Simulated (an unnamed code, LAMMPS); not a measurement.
# A ladder of settings on Al77Cu23 (at. %) with crystalline order left by the classical run (87 atoms)

One fixed geometry of Al77Cu23 (at. %) with crystalline order left by the classical run (87 atoms) is solved on a ladder of settings. A setting counts as converged where the r.m.s. difference of forces stays under 1 % of the r.m.s. force.

Program: the unnamed code. Level of theory: Kohn-Sham DFT, PBE, PAW (set soft_2), plane waves. Results are calculated unless marked as measured.

## Step 1: Set-up

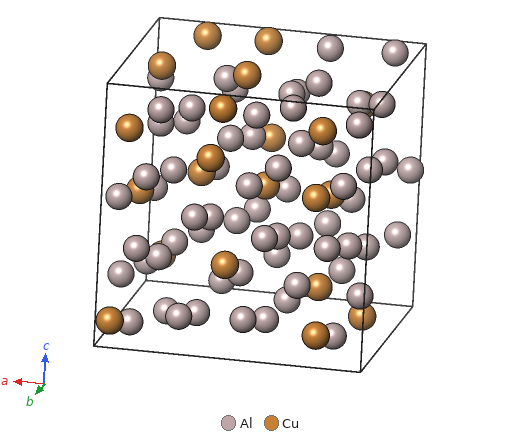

The cell as given, from a free direction (aluminium light grey, copper orange). Some periodic images of atoms are drawn too.

The cell holds 87 atoms: 67 Al and 20 Cu. Its edges and angles: a = 11.156 Å, b = 11.156 Å, c = 11.156 Å, α = 90.0°, β = 90.0°, γ = 90.0°. 87 atoms (67 Al, 20 Cu) placed at random at 3.36 g/cm³, melted at 1800 K for 10 ps at fixed volume with the EAM Al-Cu potential (Cai and Ye, Phys. Rev. B 54, 8398 (1996)). Quenched from 1800 K to 300 K at 30 K/ps and zero pressure, held 5 ps.

Before any run, some limits are plain. The quench rate of 30 K/ps far exceeds what a furnace or splat quench reaches, so expect more defects and frozen-in strain than in a real sample. The network of bonds at the start is that of the classical potential that made the cell, and needn't be the one that DFT or experiment would give. The electron count is odd and the run has no spin polarisation.

## Step 2: How the cell was made

A classical potential supplies the starting structure, since it reaches far longer times than DFT.

This step: classical MD, EAM Al-Cu potential (Cai and Ye, Phys. Rev. B 54, 8398 (1996)) (LAMMPS 22 Jul 2025 - Update 4).

The input, in.lmp:

```
# melt-quench of Al67Cu20
units metal
atom_style atomic
boundary p p p
region box block 0 11.4970 0 11.4970 0 11.4970
create_box 2 box
mass 1 26.9815   # Al
mass 2 63.5460   # Cu
create_atoms 1 random 67 787295 NULL overlap 1.87 maxtry 2000
create_atoms 2 random 20 787302 NULL overlap 1.87 maxtry 2000
pair_style eam/alloy
pair_coeff * * AlCu.eam.alloy Al Cu
neigh_modify delay 0 every 1 check yes
thermo_style custom step time temp pe press density
thermo_modify norm yes
timestep 0.002
thermo 100
min_style cg
minimize 1e-4 1e-4 200 2000
reset_timestep 0
velocity all create 1800 787296 mom yes dist gaussian
fix lim all nve/limit 0.05
fix lan all langevin 1800 1800 0.2 787297 zero yes
thermo 500
run 1000 post no
unfix lim
unfix lan
thermo 833
fix md all nvt temp 1800 1800 0.2
run 5000 post no
unfix md
thermo 2500
fix md all npt temp 1800 300 0.2 iso 0 0 2
run 25000 post no
unfix md
thermo 1250
fix md all npt temp 300 300 0.2 iso 0 0 2
run 2500 post no
unfix md
write_dump all custom glass.dump id type xs ys zs modify sort id
```

The run is started by

```console
> lmp -in in.lmp -log none -nocite
```

Numbers of over 12 decimals in the logs are rounded to 6 here.

Log:

```text
LAMMPS (22 Jul 2025 - Update 4)
Created orthogonal box = (0 0 0) to (11.497 11.497 11.497)
Created 67 atoms
Created 20 atoms
   Step          Time           Temp          PotEng         Press         Density
         0   0              0             -2.1958891      303845         3.3640684
        48   0.096          0             -3.378593      -51384.705      3.3640684
Minimization stats:
  Stopping criterion = energy tolerance
  Energy initial, next-to-last, final =
     -2.19588906044584  -3.37828341816304  -3.37859304771089
  Force two-norm initial, final = 63.941502 0.44715928
[... 14 lines left out ...]
[... 1 line left out ...]
   Step          Time           Temp          PotEng         Press         Density
[... 12 lines left out ...]
   Step          Time           Temp          PotEng         Press         Density
     31000   62             277.22092     -3.4296003     -5733.4649      3.6962615
     31250   62.5           326.81437     -3.4246927     -3513.2324      3.6938514
     32500   65             312.54175     -3.4210327     -8963.7912      3.6684236
     33500   67             264.07921     -3.4239069     -8070.9676      3.6817262
```

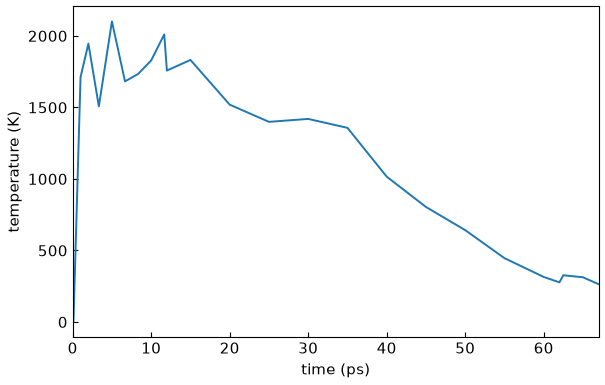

Temperature, plotted against time.

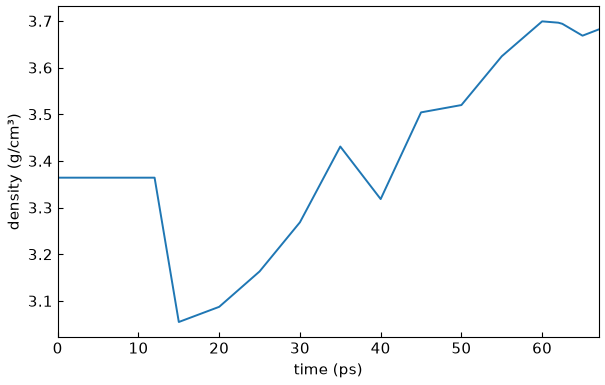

Density, plotted against time.

## Step 3: Plane-wave single point

This run is the reference for what follows, at a cutoff of 420 eV.

The input, input.yaml:

```yaml
crystal:
  lattice:
    - [11.15635, 0.0, 0.0]
    - [0.0, 11.15635, 0.0]
    - [0.0, 0.0, 11.15635]
  atoms:
    - { symbol: Al, position: [0.9346, 0.28336, 0.43122] }
    - { symbol: Al, position: [0.36603, 0.37501, 0.3261] }
    - { symbol: Al, position: [0.66495, 0.58592, 0.42133] }
    - { symbol: Al, position: [0.2941, 0.5392, 0.95577] }
    - { symbol: Al, position: [0.11902, 0.88853, 0.66823] }
    - { symbol: Al, position: [0.43082, 0.33453, 0.84952] }
    - { symbol: Al, position: [0.46296, 0.9183, 0.13452] }
    - { symbol: Al, position: [0.94799, 0.28585, 0.15095] }
    - { symbol: Al, position: [0.0508, 0.1075, 0.29492] }
    - { symbol: Al, position: [0.45714, 0.17882, 0.44692] }
    - { symbol: Al, position: [0.835, 0.23362, 0.68235] }
    - { symbol: Al, position: [0.83003, 0.4787, 0.02102] }
    - { symbol: Al, position: [0.05165, 0.5575, 0.90396] }
    - { symbol: Al, position: [0.50705, 0.69062, 0.58205] }
    - { symbol: Al, position: [0.37329, 0.84861, 0.70198] }
    - { symbol: Al, position: [0.46181, 0.06267, 0.78494] }
    - { symbol: Al, position: [0.98976, 0.57415, 0.16942] }
    - { symbol: Al, position: [0.30846, 0.03219, 0.55873] }
    - { symbol: Al, position: [0.32016, 0.89553, 0.94757] }
    - { symbol: Al, position: [0.01865, 0.08571, 0.53905] }
    - { symbol: Al, position: [0.66151, 0.30534, 0.10972] }
    - { symbol: Al, position: [0.40965, 0.85806, 0.43304] }
    - { symbol: Al, position: [0.6786, 0.69232, 0.08271] }
    - { symbol: Al, position: [0.29095, 0.79036, 0.24969] }
    - { symbol: Al, position: [0.08101, 0.58472, 0.65875] }
    - { symbol: Al, position: [0.48205, 0.18958, 0.19764] }
    - { symbol: Al, position: [0.07377, 0.31768, 0.62286] }
    - { symbol: Al, position: [0.7973, 0.66259, 0.60629] }
    - { symbol: Al, position: [0.16625, 0.89857, 0.42981] }
    - { symbol: Al, position: [0.69058, 0.07587, 0.77823] }
    - { symbol: Al, position: [0.81774, 0.45426, 0.27754] }
    - { symbol: Al, position: [0.4089, 0.60334, 0.37811] }
    - { symbol: Al, position: [0.42112, 0.68813, 0.08123] }
    - { symbol: Al, position: [0.77527, 0.15267, 0.25482] }
    - { symbol: Al, position: [0.58249, 0.25922, 0.65472] }
    - { symbol: Al, position: [0.61947, 0.50522, 0.70524] }
    - { symbol: Al, position: [0.33267, 0.1341, 0.98328] }
    - { symbol: Al, position: [0.32608, 0.27558, 0.64471] }
    - { symbol: Al, position: [0.3489, 0.53314, 0.71971] }
    - { symbol: Al, position: [0.40228, 0.37034, 0.0783] }
    - { symbol: Al, position: [0.67793, 0.84003, 0.48289] }
    - { symbol: Al, position: [0.88903, 0.46812, 0.72676] }
    - { symbol: Al, position: [0.04818, 0.82591, 0.24236] }
    - { symbol: Al, position: [0.97954, 0.75464, 0.51029] }
    - { symbol: Al, position: [0.74147, 0.65776, 0.84686] }
    - { symbol: Al, position: [0.49145, 0.69783, 0.85411] }
    - { symbol: Al, position: [0.84984, 0.92724, 0.64128] }
    - { symbol: Al, position: [0.70243, 0.92455, 0.12444] }
    - { symbol: Al, position: [0.17584, 0.33056, 0.83808] }
    - { symbol: Al, position: [0.68007, 0.30828, 0.8777] }
    - { symbol: Al, position: [0.20714, 0.22258, 0.44364] }
    - { symbol: Al, position: [0.06949, 0.90293, 0.9099] }
    - { symbol: Al, position: [0.55656, 0.51781, 0.203] }
    - { symbol: Al, position: [0.7362, 0.12927, 0.49144] }
    - { symbol: Al, position: [0.3244, 0.04815, 0.29488] }
    - { symbol: Al, position: [0.81226, 0.90203, 0.89391] }
    - { symbol: Al, position: [0.22936, 0.2304, 0.17233] }
    - { symbol: Al, position: [0.11271, 0.39635, 0.31523] }
    - { symbol: Al, position: [0.15698, 0.73329, 0.05565] }
    - { symbol: Al, position: [0.87062, 0.93952, 0.36995] }
    - { symbol: Al, position: [0.59632, 0.01215, 0.31438] }
    - { symbol: Al, position: [0.0873, 0.14792, 0.99375] }
    - { symbol: Al, position: [0.82719, 0.71425, 0.2861] }
    - { symbol: Al, position: [0.13534, 0.63126, 0.37568] }
    - { symbol: Al, position: [0.61207, 0.32938, 0.34857] }
    - { symbol: Al, position: [0.96929, 0.08001, 0.79415] }
    - { symbol: Al, position: [0.91294, 0.76367, 0.04217] }
    - { symbol: Cu, position: [0.2084, 0.08258, 0.76772] }
    - { symbol: Cu, position: [0.57093, 0.49876, 0.949] }
    - { symbol: Cu, position: [0.95428, 0.74829, 0.77212] }
    - { symbol: Cu, position: [0.6306, 0.83106, 0.71044] }
    - { symbol: Cu, position: [0.57047, 0.75733, 0.29134] }
    - { symbol: Cu, position: [0.92647, 0.30305, 0.90032] }
    - { symbol: Cu, position: [0.94553, 0.51523, 0.47843] }
    - { symbol: Cu, position: [0.49168, 0.43758, 0.5213] }
    - { symbol: Cu, position: [0.79653, 0.11422, 0.9799] }
    - { symbol: Cu, position: [0.94571, 0.99807, 0.10239] }
    - { symbol: Cu, position: [0.23948, 0.47117, 0.52012] }
    - { symbol: Cu, position: [0.55648, 0.00845, 0.58874] }
    - { symbol: Cu, position: [0.17851, 0.97311, 0.11556] }
    - { symbol: Cu, position: [0.56904, 0.10642, 0.98063] }
    - { symbol: Cu, position: [0.74056, 0.39864, 0.53804] }
    - { symbol: Cu, position: [0.11278, 0.40517, 0.0529] }
    - { symbol: Cu, position: [0.58107, 0.90102, 0.92072] }
    - { symbol: Cu, position: [0.25203, 0.70886, 0.56584] }
    - { symbol: Cu, position: [0.25716, 0.53664, 0.18319] }
    - { symbol: Cu, position: [0.23793, 0.71976, 0.82429] }
kpoints:
  mp_grid: { grid: [2, 2, 2] }
hamiltonian:
  xc: pbe
scf:
  occupations: { method: fermi_dirac, width: 0.1 }
output:
  forces: true
  stress: true
  populations: intrinsic
  dos:
    method: { smearing: { sigma: 0.15 } }
    de: 0.1
    projected: { site_lists: { Al: [Al], Cu: [Cu] } }
  eigenvalues: true
  write_density: true
  write_potential: true
  volumetric_format: npy
  elf: true
```

The run is started by

```console
> dft run input.yaml --threads 4 --pin off --max-ram 8192MiB --backend cpu --events-out ev --progress --plain --runs-dir out
```

Log:

```text
Engine: dft, aarch64-unknown-linux-gnu
Pseudopotentials: kind: paw
Pseudopotential: Al, paw, valence charge 3, recommended cutoff 420 eV (normal), Al.paw
Pseudopotential: Cu, paw, valence charge 19, recommended cutoff 420 eV (normal), Cu.paw
[... 5 lines on functional and potentials left out ...]
Crystal: 87 atoms, lattice volume = 1388.566 Å³
Basis set: ecut = 420 eV, 27201 PW (Γ), exchange–correlation on 150×150×150 points (8 copies of the dense FFT grid, shifted against one another)
Bands: 378, of which v1, the nominal top of the filled ones, is band 291 counted from 1 (290 counted from 0)
Symmetry: 1 space group operations
Space group: P1 (ITA 1), of the structure as read, at distance tolerance 1.1e-4 Å
k-points: 8
[... 5 lines on functional and potentials left out ...]
Initial density: superposition of atomic densities (neutral atoms: chi_scale 0, normalization atom), corrected by the library's trained network
Initial wavefunctions: pseudopotential atomic-orbital guess
Functional: x = pbe(κ = 0.804, μ = 0.219515), c = pbe(β = 0.066725)
SCF iter   1: F=—  HF=-168510.844319 eV  |F-HF|=—  |Δ(HF+E_count)|=         —  Δρ=3.57e-3  dr2=2.31e-1  ethr=1.77e-3  ⟨swp⟩=6.4  Hψ=12539  notcnv=0  defer=160
preconditioner: auto → Kerker (q_TF=auto, 2.360 Å⁻¹)  [metal: Δε(μ)=0.040 eV  Ē_g=6.374 eV  σ=0.100 eV  W_gap=0.10  n_scr=304 (ndim 8)  ℏωp=20.4 eV  f_vac=0.000  D(μ)=33.30/eV (n_scr^D=202)]
SCF iter   2: F=—  HF=-168510.840700 eV  |F-HF|=—  |Δ(HF+E_count)|=   3.62e-3  Δρ=1.30e-3  dr2=5.32e-2  ethr=3.98e-5  ⟨swp⟩=2.1  Hψ=5107  notcnv=0  defer=181
SCF iter   3: F=—  HF=-168510.833099 eV  |F-HF|=—  |Δ(HF+E_count)|=   7.60e-3  Δρ=9.29e-4  dr2=2.47e-2  ethr=9.16e-6  ⟨swp⟩=2.5  Hψ=4508  notcnv=0  defer=181
SCF iter   4: F=—  HF=-168510.829314 eV  |F-HF|=—  |Δ(HF+E_count)|=   3.78e-3  Δρ=1.20e-4  dr2=4.26e-4  ethr=4.24e-6  ⟨swp⟩=3.0  Hψ=4739  notcnv=0  defer=181
SCF iter   5: F=—  HF=-168510.829241 eV  |F-HF|=—  |Δ(HF+E_count)|=   7.30e-5  Δρ=1.05e-4  dr2=1.35e-4  ethr=7.33e-8  ⟨swp⟩=2.0  Hψ=4653  notcnv=0  defer=181
SCF iter   6: F=—  HF=-168510.829175 eV  |F-HF|=—  |Δ(HF+E_count)|=   6.66e-5  Δρ=6.75e-5  dr2=3.89e-5  ethr=2.33e-8  ⟨swp⟩=2.0  Hψ=4935  notcnv=0  defer=181
SCF iter   7: F=—  HF=-168510.828256 eV  |F-HF|=—  |Δ(HF+E_count)|=   9.19e-4  Δρ=1.00e-5  dr2=2.02e-6  ethr=6.69e-9  ⟨swp⟩=2.0  Hψ=5024  notcnv=0  defer=181
SCF iter   8: F=—  HF=-168510.828256 eV  |F-HF|=—  |Δ(HF+E_count)|=   1.77e-7  Δρ=3.68e-6  dr2=2.21e-7  ethr=3.47e-10  ⟨swp⟩=2.0  Hψ=4910  notcnv=0  defer=181
SCF iter   9: F=-168510.828256 eV  HF=-168510.828256 eV  |F-HF|=8.58e-8  |Δ(HF+E_count)|=   1.54e-8  Δρ=2.40e-6  dr2=5.98e-8  ethr=1.72e-11  ⟨swp⟩=14.2  Hψ=18990  notcnv=0
SCF 1 converged in 9 iterations: F = -168510.828256 eV  dr2 = 5.98e-8
  greatest PAW one-centre occupation: 1.000 electrons in one spin orbital (limit 2), on the Cu atom at site 67 (counted from 0), in its partial waves of l = 0
SCF converged after 9 iterations
Free energy (F): -168510.828256 eV
Harris-Foulkes:  -168510.828256 eV  (|F-HF|=8.58e-8)
Internal energy: -168509.700980 eV  (E = F + TS)
E sigma→0 (E₀):  -168510.264618 eV
Entropy (-TS):   -1.127276 eV (-12.957 meV/atom)
Fermi energy:    9.144245 eV
--- Per-component energies (eV) ---
  E_band       = -9336.030231
  E_kinetic    = 7496.923529
  E_local      = -135817.173980  (includes V_loc(G=0)·N_el)
  E_nonlocal   = 8484.717670
  E_hartree    = 62004.392823
  E_xc         = -4438.678392
  E_vxc        = -4231.300419  (∫ρ·V_xc dr)
  E_paw        = -64566.605751  (= ΣΔE_a)
  E_vpaw       = -9277.976102  (= ΣTr[D̂ρ^β])
  E_aug_tail   = 0.005358  (compensation charges beyond the density's cutoff)
  E_ewald      = -41673.282238
  E_smearing   = -1.127276  (= −TS)
  E_closure    = 0.000000  (closes the sum)
  Σ components = -168510.828256   (vs F -168510.828256, Δ=0.00e0)
--- Forces (eV/Å), atoms counted from 1 ---
  atom   1  Al    -0.75344752     0.21071190    -0.25200926
  atom   2  Al    -0.10709389     0.26069895     0.17970739
  atom   3  Al    -0.30346249    -0.27023457    -0.02383700
  atom   4  Al    -0.50462483    -0.26933170    -0.57802560
  atom   5  Al     0.13225781    -0.16208107     0.22585025
  atom   6  Al     0.15897270     0.00893856    -0.12107648
  atom   7  Al     0.22660946     0.58743020    -0.21656573
  atom   8  Al    -0.26879975    -0.00013906    -0.30125649
  atom   9  Al    -0.11880545    -0.71858810    -0.42782462
  atom  10  Al     0.38774979    -0.01148695     0.48152779
  atom  11  Al     0.24820717     0.76198322    -0.25318878
  atom  12  Al    -0.40440637    -0.04888153    -0.45085417
  atom  13  Al    -0.43046260     0.33423243    -0.15578077
  atom  14  Al    -0.02917947    -0.61292883     0.39269636
[...]
atom  86  Cu     0.16267536     0.30850358     0.15108936
  atom  87  Cu    -0.48404080    -0.21077651    -0.02390567
  max |Σ_I F_I| component: 1.29e-5 eV/Å
--- Stress (GPa, compression-positive) ---
       -0.675055       0.189345       0.303526
        0.189345      -0.865289      -0.095965
        0.303526      -0.095965       0.336757
  P = ⅓ Tr σ = -0.4012 GPa (-4.012 kbar)
--- Band table (eV; the first three rows and the last of 8) ---
  k-point 0: bands = ["-104.1719", "-104.1658", "-104.1425", "-104.1155", [... 362 levels ...], "13.4366", "13.5061", "13.5314", "13.5660", "13.6001", "13.6115", "13.6475", "13.6897", "13.7362", "13.7801", "13.8024", "13.8516"]
[...]
--- intrinsic populations: 87 sites ---
  site symbol       q [e]
     0     Al      3.1611
     1     Al      3.1679
     2     Al      3.2393
[...]
86     Cu     18.3834
  spilling = 0.000000 (of n_electrons = 581.000000)
```

Elapsed: 4.3 min, on 4 threads of Arm Neoverse V1, shared host; peak memory 6 GiB.

The program notes that it cut back its work space to fit the memory limit.

Read from the output:

| Item | Value |
| --- | --- |
| free energy | -168510.8283 eV |
| free energy per atom | -1936.9061 eV/atom |
| SCF cycles | 9 |
| pressure | -0.4012 GPa |
| r.m.s. force component | 0.3394 eV/Å |
| longest force | 1.163 eV/Å |
| Fermi energy | 9.144 eV |
| levels partly filled by over 2 per cent | 113 |

The r.m.s. force component of 0.34 eV/Å and the pressure of -0.40 GPa set the scale for the differences below.

## Step 4: Accuracy high

The program's preset is set to high. The cutoff stays at 420 eV, so this doesn't test the plane-wave basis.

input.yaml, the sections that differ from step 3:

```yaml
output:
  forces: true
  stress: true
  populations: true
  dos:
    method: { smearing: { sigma: 0.1 } }
    de: 0.1
    projected: { site_lists: { Al: [Al], Cu: [Cu] } }
  eigenvalues: true
accuracy: high
# crystal, kpoints, hamiltonian, scf: as in step 3
```

Log:

```text
[...]
Crystal: 87 atoms, lattice volume = 1388.566 Å³
Basis set: ecut = 420 eV, 27201 PW (Γ), exchange–correlation on 180×180×180 points (8 copies of the dense FFT grid, shifted against one another)
Bands: 378, of which v1, the nominal top of the filled ones, is band 291 counted from 1 (290 counted from 0)
Symmetry: 1 space group operations
[...]
k-points: 8
[...]
SCF iter   1: F=—  HF=-168510.843598 eV  |F-HF|=—  |Δ(HF+E_count)|=         —  Δρ=3.57e-3  dr2=2.31e-1  ethr=1.77e-3  ⟨swp⟩=6.4  Hψ=12539  notcnv=0  defer=161
[...]
SCF iter  10: F=—  HF=-168510.828256 eV  |F-HF|=—  |Δ(HF+E_count)|=   8.67e-9  Δρ=7.05e-7  dr2=5.97e-9  ethr=8.72e-12  ⟨swp⟩=2.0  Hψ=5248  notcnv=0
SCF iter  11: F=-168510.828256 eV  HF=-168510.828256 eV  |F-HF|=1.75e-10  |Δ(HF+E_count)|=  1.16e-10  Δρ=1.28e-7  dr2=3.27e-10  ethr=1.00e-12  ⟨swp⟩=3.1  Hψ=7762  notcnv=0
SCF 1 converged in 11 iterations: F = -168510.828256 eV  dr2 = 3.27e-10
[...]
SCF converged after 11 iterations
Free energy (F): -168510.828256 eV
[...]
Internal energy: -168509.700979 eV  (E = F + TS)
E sigma→0 (E₀):  -168510.264618 eV
Entropy (-TS):   -1.127277 eV (-12.957 meV/atom)
Fermi energy:    9.144246 eV
[...]
Σ components = -168510.828256   (vs F -168510.828256, Δ=0.00e0)
--- Forces (eV/Å), atoms counted from 1 ---
  atom   1  Al    -0.75344781     0.21071112    -0.25200312
  atom   2  Al    -0.10709304     0.26069971     0.17970645
  atom   3  Al    -0.30346259    -0.27023234    -0.02383849
  atom   4  Al    -0.50462804    -0.26933094    -0.57801960
[...]
atom  87  Cu    -0.48404493    -0.21077958    -0.02390316
  max |Σ_I F_I| component: 1.96e-6 eV/Å
--- Stress (GPa, compression-positive) ---
       -0.675075       0.189345       0.303526
        0.189345      -0.865306      -0.095964
        0.303526      -0.095964       0.336734
  P = ⅓ Tr σ = -0.4012 GPa (-4.012 kbar)
--- Band table (eV; the first three rows and the last of 8) ---
[...]
--- Löwdin populations: 87 sites ---
  site symbol       q [e]
     0     Al      3.1005
     1     Al      3.1110
     2     Al      3.1787
[...]
86     Cu     18.3437
  spilling = 0.008114 (of n_electrons = 581.000000)
```

Wall time 4.9 min (4 threads); peak memory 6.3 GiB.

Forces differ from the reference by 0.004 meV/Å r.m.s., 0.0011 % of their size, well within a tolerance of 1 %.

[end of part 1 of 2]

[Logs are printed without paths, hosts, clocks, repeated set-up lines and the standing remarks that a program may print on its own settings, such as how far it seeks lower states.]

[Hosts, paths, dates, database ids (printed as entryN), source tags and the programs' standing remarks are cut or masked in the printed files.]
